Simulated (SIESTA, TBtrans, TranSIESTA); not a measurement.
# Green-function transport: 3 layers of Pt in Ir(111), on the host's in-plane sites (relaxed at zero bias, lead layers held), part 4 of 4

Aim: the current through 3 layers of Pt in Ir(111), on the host's in-plane sites (relaxed at zero bias, lead layers held) as the bias grows, with the potential solved under bias. The current runs along the third cell vector; the first and last atoms are layers of the leads.

SIESTA 5.4.2, TranSIESTA 5.4.2 and TBtrans 5.4.2; LDA, numerical atomic orbitals (DZP), PseudoDojo norm-conserving files converted to PSML; Green functions with half-infinite leads (the session's first sound run).

So far, conductance (G₀): step 5 (transmission at zero bias, case first run) 0.868. Also open channels of the lead: step 5 1.69.

### 9. Transmission and current under bias, bias 0.2 V

This step: LDA, numerical atomic orbitals (DZP), PseudoDojo norm-conserving files converted to PSML; open system by non-equilibrium Green functions (TBtrans 5.4.2).

The input, TBT.fdf:

```
TS.Voltage 0.2 eV
%block TBT.k
  18 0 0 0.0
  0 18 0 0.0
  0 0 1 0.0
%endblock TBT.k
%block TBT.Contour.line
  from -1.02 eV to 1.02 eV
  delta 0.04 eV
  method mid-rule
%endblock TBT.Contour.line
TBT.T.Bulk true
TBT.DOS.Gf true
TBT.T.Eig 0
TBT.Elecs.Eta 0.0001 eV
%include DEV.fdf
```

The run is started by

```bash
$ OMP_NUM_THREADS=1 mpirun -n 4 tbtrans TBT.fdf > main.tbt0.2.out
```

The log of the run:

```text
[set-up: chosen lines alone; mixer, timer, moment and ruler lines and repeats of a warning are left out throughout]
                           *  WELCOME TO TBtrans  *
reinit: Reading from file TBT.fdf
reinit: System Label: DEV
tbt: Number of transport k-points = 164
tbt: Electronic temperature (reference)             =  300.0000 K
tbt: Voltage                                        =    0.2000 Volts
tbt:           >> Electrodes <<
tbt: >> Left
tbt:   Chemical shift                               =    0.100000 eV
[...]
tbt:   Electronic temperature                       =  300.000000 K
tbt:   Electrode self-energy imaginary Eta          =  0.1000E-03 eV
ts:              >> TBtrans contour <<
 Left principal cell is perfect!
 Right principal cell is perfect!
Region (9): [A]-device
  [ 4 -- 12 ]
  [ 1 -- 3 ]
  [ 4 -- 5 ]
  [ 13 -- 15 ]
  [ 11 -- 12 ]
Region (5): [TRI] device region
tbt: [memory] sum of electrode and sparse: 7.859 MB
tbt: Estimated file size of DEV.TBT.nc: 9.199 MB
[...]
Currents (ensure entire Fermi function window):
Left -> Right, V [V] / I [A]: 0.200000     V / 0.634823E-05 A
Left -> Right, V [V] / P [W]: 0.200000     V / -.648980E-06 W
```

Elapsed: 58 s, on 4 MPI ranks of Arm Neoverse V1, shared host; peak memory 0.19 GiB.

This step gave:

```
transmission at the Fermi level : 0.8323
current                         : 1.27e-5 A, both spins
```

One spin; bias 0.2 V. The transmission by energy, zero at the mean Fermi level:

| energy (eV) | transmission |
| --- | --- |
| -1.000 | 1.09 |
| -0.880 | 1.10 |
| -0.760 | 1.11 |
| -0.640 | 1.05 |
| -0.520 | 1.00 |
| -0.400 | 0.916 |
| -0.360 | 0.956 |
| -0.280 | 0.908 |
| -0.160 | 0.847 |
| -0.040 | 0.845 |
| 0.000 | 0.832 |
| 0.040 | 0.789 |
| 0.160 | 0.758 |
| 0.280 | 0.701 |
| 0.400 | 0.687 |
| 0.520 | 0.682 |
| 0.640 | 0.668 |
| 0.760 | 0.581 |
| 0.880 | 0.581 |
| 1.000 | 0.571 |

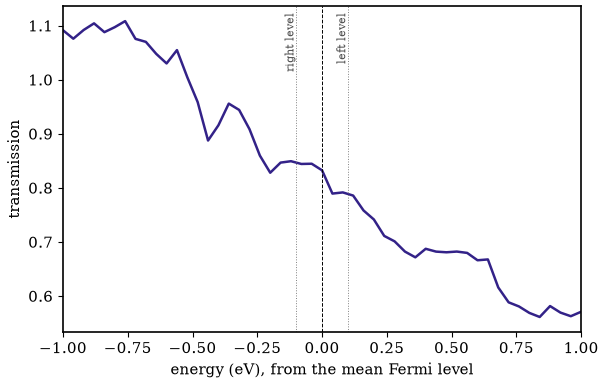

Transmission against energy.

The current is 12.7 μA for both spins, so I/V is 0.819 G0. TBtrans prints one spin, half of that.

### 10. Self-consistent junction under bias, bias 0.3 V

This step: LDA, numerical atomic orbitals (DZP), PseudoDojo norm-conserving files converted to PSML; open system by non-equilibrium Green functions (TranSIESTA 5.4.2).

The bias moves on to 0.3 V from the last converged density.

The input, DEV.fdf:

```
SystemLabel DEV
NumberOfAtoms 15
NumberOfSpecies 2
%block ChemicalSpeciesLabel
  1 77 Ir
  2 78 Pt
%endblock ChemicalSpeciesLabel
LatticeConstant 1.0 Ang
%block LatticeVectors
  2.736503 0.000000 0.000000
  1.368252 2.369881 0.000000
  0.000000 0.000000 34.048341
%endblock LatticeVectors
AtomicCoordinatesFormat Ang
%block AtomicCoordinatesAndAtomicSpecies
  0.000000 0.000000 1.117173 1
  1.368252 0.789960 3.351518 1
  2.736503 1.579921 5.585864 1
  0.000000 0.000000 7.833848 1
  1.368252 0.789960 10.078796 1
  2.736503 1.579921 12.292516 1
  -0.000000 0.000000 14.608639 2
  1.368252 0.789960 17.024168 2
  2.736503 1.579921 19.439702 2
  0.000000 -0.000000 21.755824 1
  1.368252 0.789960 23.969544 1
  2.736503 1.579921 26.214493 1
  0.000000 0.000000 28.462477 1
  1.368252 0.789960 30.696822 1
  2.736503 1.579921 32.931168 1
%endblock AtomicCoordinatesAndAtomicSpecies
XC.Functional LDA
XC.Authors PW92
PAO.BasisSize DZP
PAO.EnergyShift 0.01 Ry
PAO.SplitNorm 0.15
Mesh.Cutoff 300 Ry
ElectronicTemperature 300 K
Spin non-polarized
MaxSCFIterations 120
SCF.MustConverge true
SCF.DM.Tolerance 0.002
SCF.H.Tolerance 0.03 eV
TS.SCF.DM.Tolerance 0.0001
TS.SCF.H.Tolerance 3.675e-04 Ry
SCF.Mixer.Method Pulay
SCF.Mixer.Weight 0.05
SCF.Mixer.History 4
WriteMullikenPop 1
%block kgrid.MonkhorstPack
  10 0 0 0.0
  0 10 0 0.0
  0 0 2 0.0
%endblock kgrid.MonkhorstPack
%block TS.Elecs
  Left
  Right
%endblock TS.Elecs
%block TS.Elec.Left
  HS ELEC.TSHS
  DM-init bulk
  chemical-potential Left
  semi-inf-direction -A3
  electrode-position 1
  bulk true
  Eta 0.0001 eV
  Out-of-core true
  tbt.Out-of-core false
%endblock TS.Elec.Left
%block TS.Elec.Right
  HS ELEC.TSHS
  DM-init bulk
  chemical-potential Right
  semi-inf-direction +A3
  electrode-position end -1
  bulk true
  Eta 0.0001 eV
  Out-of-core true
  tbt.Out-of-core false
%endblock TS.Elec.Right
%block TS.ChemPots
  Left
  Right
%endblock TS.ChemPots
%block TS.ChemPot.Left
  mu V/2
  contour.eq
    begin
      C-Left
      T-Left
    end
%endblock TS.ChemPot.Left
%block TS.Contour.C-Left
  part circle
  from -120.0 eV + V/2 to -10 kT + V/2
  points 40
  method g-legendre
%endblock TS.Contour.C-Left
%block TS.Contour.T-Left
  part tail
  from prev to inf
  points 10
  method g-fermi
%endblock TS.Contour.T-Left
%block TS.ChemPot.Right
  mu -V/2
  contour.eq
    begin
      C-Right
      T-Right
    end
%endblock TS.ChemPot.Right
%block TS.Contour.C-Right
  part circle
  from -120.0 eV - V/2 to -10 kT - V/2
  points 40
  method g-legendre
%endblock TS.Contour.C-Right
%block TS.Contour.T-Right
  part tail
  from prev to inf
  points 10
  method g-fermi
%endblock TS.Contour.T-Right
TS.Elecs.Neglect.Principal true
TS.Contours.Eq.Pole 2.5 eV
%block TS.Contours.nEq
  neq
%endblock TS.Contours.nEq
%block TS.Contour.nEq.neq
  part line
  from -|V|/2 - 5 kT to |V|/2 + 5 kT
  delta 0.02 eV
  method mid-rule
%endblock TS.Contour.nEq.neq
Diag.ParallelOverK true
SaveElectrostaticPotential true
DM.UseSaveDM true
SolutionMethod transiesta
TS.Voltage 0.3 eV
TS.SCF.dQ.Converge false
TS.Contours.nEq.Eta 0.005 eV
```

The run is started by

```bash
$ OMP_NUM_THREADS=1 mpirun -n 4 siesta DEV.fdf > main.scf0.3.out
```

The log of the run:

```text
[set-up: chosen lines alone; mixer, timer, moment and ruler lines and repeats of a warning are left out throughout]
                           *  WELCOME TO SIESTA  *
reinit: Reading from file DEV.fdf
reinit: System Label: DEV
Semicore shell(s) with  8 electrons included in the valence for Ir
Semicore shell(s) with  8 electrons included in the valence for Pt
# WARNING: This information might be incomplete!
siesta: System type = bulk
initatomlists: Number of atoms, orbitals, and projectors:     15   285   480
redata: Spin configuration                          = none
redata: Mesh Cutoff                                 =   300.0000 Ry
redata: Max. number of SCF Iter                     =      120
Total number of electrons:   258.000000
siesta: k-grid: Number of k-points = 116
Electrode: Left has very few k-points in the semi-infinite direction, at least 20 is recommended.
ts: Voltage                                         =    0.3000 Volts
ts: Electronic temperature                          =  300.000000 K
ts: Solution method                                 =    BTD
ts:           >> Electrodes <<
ts: >> Left
ts:   Semi-infinite direction for electrode         = negative wrt. E3
ts:   Chemical shift                                =    0.150000 eV
ts:   Electronic temperature                        =  300.000000 K
ts:   Bulk H, S in electrode region                 =    T
ts: >> Right
ts:   Semi-infinite direction for electrode         = positive wrt. E3
ts:   Chemical shift                                =   -0.150000 eV
ts:   Electronic temperature                        =  300.000000 K
ts:   Bulk H, S in electrode region                 =    T
ts:            >> Residual contour <<
ts:    Number of poles                              =   16
ts:    Number of poles                              =   16
ts:          >> Equilibrium contour <<
ts:         >> non-Equilibrium contour <<
 Left principal cell is perfect!
 Right principal cell is perfect!
Attempting to read DM, EDM from TSDE file... Succeeded...
                     *  WELCOME TO TRANSIESTA  *
InitMesh: MESH = 30 x 30 x 360 = 324000
InitMesh: Mesh cutoff (required, used) =   300.000   308.969 Ry
[...]
transiesta: Charge distribution, target =    258.00000
Total charge                  [Q]  :    257.99373
Device                        [D]  :    155.44266
Left                          [E1] :    50.42541
Left                 / device [C1] :     0.56589
Right                         [E2] :    50.42541
Right                / device [C2] :     0.55977
Other                         [O]  :      0.57459
Excess charge                [dQ]  : -6.26788E-03
ts-q:         D        E1        C1        E2        C2         dQ
ts-q:   155.306    50.425     0.583    50.425     0.537 -0.149E+00
[...]
iscf     Eharris(eV)        E_KS(eV)     FreeEng(eV)     dDmax    Ef(eV) dHmax(eV)
ts-scf:    1   -54371.727819   -54373.499081   -54373.499081  0.015490 -2.550336 10.257627
ts-q:   158.908    50.425     0.544    50.425     0.719  0.360E+01
ts-scf:    2   -53586.611556   -54239.874675   -54239.874675  0.214317 -2.550336217.596689
[... further lines left out ...]
ts-scf:  118   -54374.130918   -54374.134824   -54374.134824  0.000341 -2.550336  0.004250
ts-q:   155.443    50.425     0.567    50.425     0.558 -0.659E-02
ts-scf:  119   -54374.129494   -54374.132325   -54374.132325  0.000058 -2.550336  0.014041
ts-q:   155.443    50.425     0.567    50.425     0.558 -0.644E-02
ts-scf:  120   -54374.136647   -54374.134402   -54374.134402  0.000056 -2.550336  0.012392
SCF_NOT_CONV: SCF did not converge in maximum number of steps (required).
[...]
Stopping Program from Node:    3
```

Elapsed: 19 min, on 4 MPI ranks; peak memory 0.87 GiB.

The run stopped without converging, so none of its numbers is a property of the system.

Under bias the cycle did not settle; smaller steps in voltage or gentler mixing are the usual cure. The sweep ends here.

### 11. Current against voltage, case first run

This step: LDA, numerical atomic orbitals (DZP), PseudoDojo norm-conserving files converted to PSML; open system by non-equilibrium Green functions (SIESTA post-processed).

The currents of all voltages are gathered, beside the estimate that a fixed zero-bias T(E) would give.

The current through one cell, both spins by bias:

| bias (V) | self-consistent (μA) | from the zero-bias transmission (μA) |
| --- | --- | --- |
| 0.0000 | 0 | 0 |
| 0.1000 | 6.60 | 6.70 |
| 0.2000 | 12.7 | 13.3 |

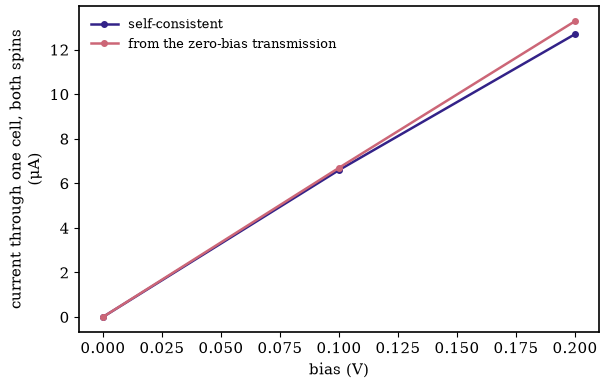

Current through one cell, both spins against bias.

### 12. The junction at zero bias: shift = 0.02

This step: LDA, numerical atomic orbitals (DZP), PseudoDojo norm-conserving files converted to PSML; open system by non-equilibrium Green functions (TranSIESTA 5.4.2).

Changed here: energy shift 0.02 Ry. The energy shift sets how far the orbitals reach: a smaller one gives longer tails, which matter for tunnelling. The electrode was run again at this level first.

DEV.fdf, as its differences from that of step 10:

```diff
@@ -34,3 +34,3 @@
 PAO.BasisSize DZP
-PAO.EnergyShift 0.01 Ry
+PAO.EnergyShift 0.02 Ry
 PAO.SplitNorm 0.15
@@ -39,3 +39,3 @@
 Spin non-polarized
-MaxSCFIterations 120
+MaxSCFIterations 200
 SCF.MustConverge true
@@ -44,6 +44,6 @@
 TS.SCF.DM.Tolerance 0.0001
-TS.SCF.H.Tolerance 3.675e-04 Ry
+TS.SCF.H.Tolerance 2.205e-04 Ry
 SCF.Mixer.Method Pulay
 SCF.Mixer.Weight 0.05
-SCF.Mixer.History 4
+SCF.Mixer.History 10
 WriteMullikenPop 1
@@ -139,3 +139,3 @@
 SolutionMethod transiesta
-TS.Voltage 0.3 eV
+TS.Voltage 0 eV
 TS.SCF.dQ.Converge false
```

The run is started by

```bash
$ OMP_NUM_THREADS=1 mpirun -n 4 siesta DEV.fdf > main.v0.scf0.out
```

The log of the run:

```text
[...]
initatomlists: Number of atoms, orbitals, and projectors:     15   285   480
siesta: k-grid: Number of k-points = 116
ts: Voltage                                         =    0.0000 Volts
Attempting to read DM, EDM from TSDE file... Failed...
Attempting to read DM from file... Failed...
InitMesh: MESH = 30 x 30 x 360 = 324000
[...]
iscf     Eharris(eV)        E_KS(eV)     FreeEng(eV)     dDmax    Ef(eV) dHmax(eV)
[...]
ts-scf:   13   -54363.311792   -54363.313300   -54363.313300  0.000050 -1.678369  0.004200
[...]
ts-scf:   15   -54363.312089   -54363.312503   -54363.312503  0.000151 -1.678369  0.001513
ts-q:   155.297    50.290     0.703    50.290     0.703 -0.734E-02
ts-scf:   16   -54363.312881   -54363.312692   -54363.312692  0.000013 -1.678369  0.000608
[...]
SCF Convergence by DM+H criterion
max |DM_out - DM_in|         :     0.0000130015
max |H_out - H_in|      (eV) :     0.0006081131
     Q(TS) - Q(dev)          :    -0.0073357117
SCF cycle converged after 16 iterations
Total charge                  [Q]  :    257.99266
Excess charge                [dQ]  : -7.33571E-03
siesta:         Total =  -48175.054506
siesta:         Fermi =      -1.678369
Job completed
```

Run time: 2.8 min. Hardware: 4 MPI ranks; peak memory 0.91 GiB.

Numbers from this step:

* excess charge of the open region: -0.00734 e

The open region is not held to a fixed charge; it ends 0.0073 electron under neutrality, which is small.

### 13. T(E) at 0 V: shift = 0.02

This step: LDA, numerical atomic orbitals (DZP), PseudoDojo norm-conserving files converted to PSML; open system by non-equilibrium Green functions (TBtrans 5.4.2).

TBT.fdf, as its differences from that of step 9:

```diff
@@ -1,2 +1,2 @@
-TS.Voltage 0.2 eV
+TS.Voltage 0 eV
 %block TBT.k
```

The run is started by

```bash
$ OMP_NUM_THREADS=1 mpirun -n 4 tbtrans TBT.fdf > main.v0.tbt0.out
```

The log of the run:

```text
[set-up: chosen lines alone; mixer, timer, moment and ruler lines and repeats of a warning are left out throughout]
                           *  WELCOME TO TBtrans  *
reinit: Reading from file TBT.fdf
reinit: System Label: DEV
tbt: Number of transport k-points = 164
tbt: Electronic temperature (reference)             =  300.0000 K
tbt: No applied bias
tbt:           >> Electrodes <<
tbt: >> Left
tbt:   Chemical shift                               =    0.000000 eV
tbt:   Electronic temperature                       =  300.000000 K
[...]
tbt:   Electronic temperature                       =  300.000000 K
tbt:   Electrode self-energy imaginary Eta          =  0.1000E-03 eV
ts:              >> TBtrans contour <<
 Left principal cell is perfect!
 Right principal cell is perfect!
Region (9): [A]-device
  [ 4 -- 12 ]
  [ 1 -- 3 ]
  [ 4 -- 5 ]
  [ 13 -- 15 ]
  [ 11 -- 12 ]
Region (5): [TRI] device region
tbt: [memory] sum of electrode and sparse: 6.344 MB
tbt: Estimated file size of DEV.TBT.nc: 9.199 MB
[...]
Currents (ensure entire Fermi function window):
Left -> Right, V [V] / I [A]:  0.00000     V /  0.00000     A
Left -> Right, V [V] / P [W]:  0.00000     V /  0.00000     W
```

Run time: 58 s. Hardware: 4 MPI ranks; peak memory 0.2 GiB.

This step gave:

```yaml
transmission_at_the_fermi_level: 0.8798
conductance: 0.8619 G₀
conductance_per_area: 1.03e15 S/m²
```

One spin. Transmission against energy, zero at the Fermi level:

| energy (eV) | transmission |
| --- | --- |
| -1.000 | 1.12 |
| -0.920 | 1.14 |
| -0.840 | 1.12 |
| -0.680 | 1.11 |
| -0.560 | 1.14 |
| -0.520 | 1.06 |
| -0.400 | 0.916 |
| -0.320 | 0.980 |
| -0.240 | 0.899 |
| -0.080 | 0.866 |
| -0.040 | 0.890 |
| 0.000 | 0.880 |
| 0.080 | 0.808 |
| 0.240 | 0.732 |
| 0.400 | 0.694 |
| 0.520 | 0.689 |
| 0.680 | 0.626 |
| 0.840 | 0.578 |
| 1.000 | 0.579 |

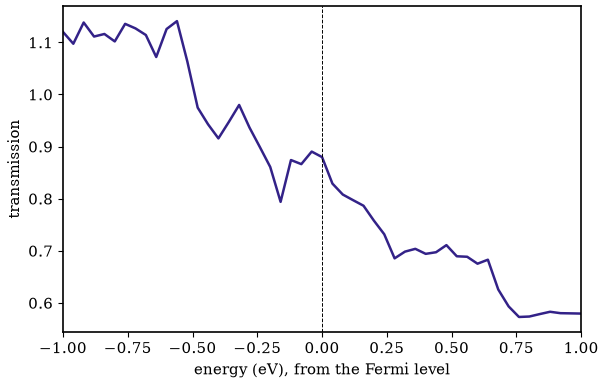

Transmission against energy.

The conductance is 0.862 G0, 0.68 % under that of the case first run. Per area that is a resistance of 9.7e-4 Ω µm², or 0.463 fΩ m² once the contact resistance of the lead's 1.647 channels (thermal mean) is taken off.

### 14. The I-V curve, case energy shift 0.02 Ry

This step: LDA, numerical atomic orbitals (DZP), PseudoDojo norm-conserving files converted to PSML; open system by non-equilibrium Green functions (SIESTA post-processed).

The current through one cell, both spins by bias:

| bias (V) | self-consistent (μA) | from the zero-bias transmission (μA) |
| --- | --- | --- |
| 0.0000 | 0 | 0 |
| 0.1000 | 6.53 | 6.65 |
| 0.2000 | 12.5 | 13.2 |

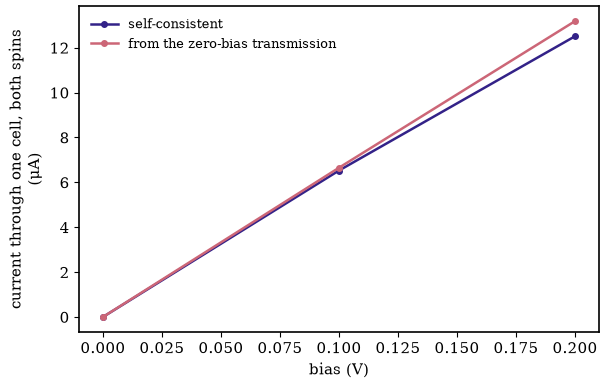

Current through one cell, both spins against bias.

### 15. Outcome

```json
{
  "conductance, first run": "0.868 G₀",
  "conductance, energy shift 0.02 Ry": "0.862 G₀",
  "largest force component left on a free atom in the relaxation shown, at its settings": "0.0499 eV/Å",
  "current at 0.2 V, first run": "12.7 μA",
  "current at 0.2 V, energy shift 0.02 Ry": "12.5 μA"
}
```

The junction conducts 0.868 G0 at zero bias and carries 12.7 μA at 0.2 V. In the case first run the junction passes 52 % of what the lead's channels allow. At 0.2 V the self-consistent current is 0.96 times what the zero-bias transmission gives. The transverse mesh and the energy step were not refined, so the conductance is not shown to be converged. TranSIESTA warns that the electrodes have fewer than the 20 k-points along the current that it recommends. The film keeps the host's in-plane lattice and layer stacking, a strained phase that need not be stable. Spin-orbit coupling is left out. Of the session's 18 records, 5 are not shown: repeated electrode runs and relaxations, cycles of the same form as earlier ones, some side tests of settings, or summaries that rest on unsound runs.

[Logs are printed without paths, hosts, clocks, repeated set-up lines and the standing remarks that a program may print on its own settings, such as how far it seeks lower states.]

[Hosts, paths, dates, database ids (printed as entryN), source tags and the programs' standing remarks are cut or masked in the printed files.]

[The hand estimate by Mott's formula is printed only where it lies within 25 % of the full integral.]
